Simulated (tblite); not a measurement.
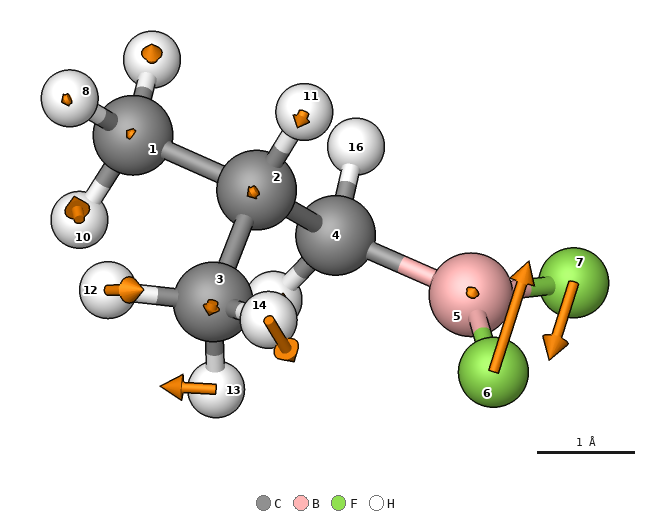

This is a relaxation of C4H9BF2. The starting structure is drawn; orange arrows show the displacements, at their true length. The two geometries are superimposed by the best rigid fit.

A ball-and-stick model, seen from a free direction.

Theory: GFN2-xTB geometry optimisation, gas phase (tblite 0.8.0). 

> Atoms of which element are displaced furthest, and by how much?

Fluorine: up to 1.22 Å, against 0.77 Å for hydrogen.

> Describe the change and its energy.

The atom that moves furthest after the best rigid fit is an F atom (1.22 Å). Largest moves by element: F 1.22 Å, H 0.77 Å, C 0.17 Å, B 0.11 Å. Some distances before and after: B–F 1.462 → 1.320 Å, C–H 1.132 → 1.087 Å, C–C 1.498 → 1.527 Å, C–H 1.112 → 1.088 Å. Among the angles between lasting bonds that change: C–B–F 115.6° → 122.6°, F–B–F 119.3° → 113.4°, C–C–H 116.3° → 110.6°. Among other motions, groups turn about B–C by about 55°, C–C by about 35°. Over 134 geometry steps the energy falls by 106.8 kJ/mol. Cost: 0.71 s on 1 thread of Arm Neoverse V1 (shared host).
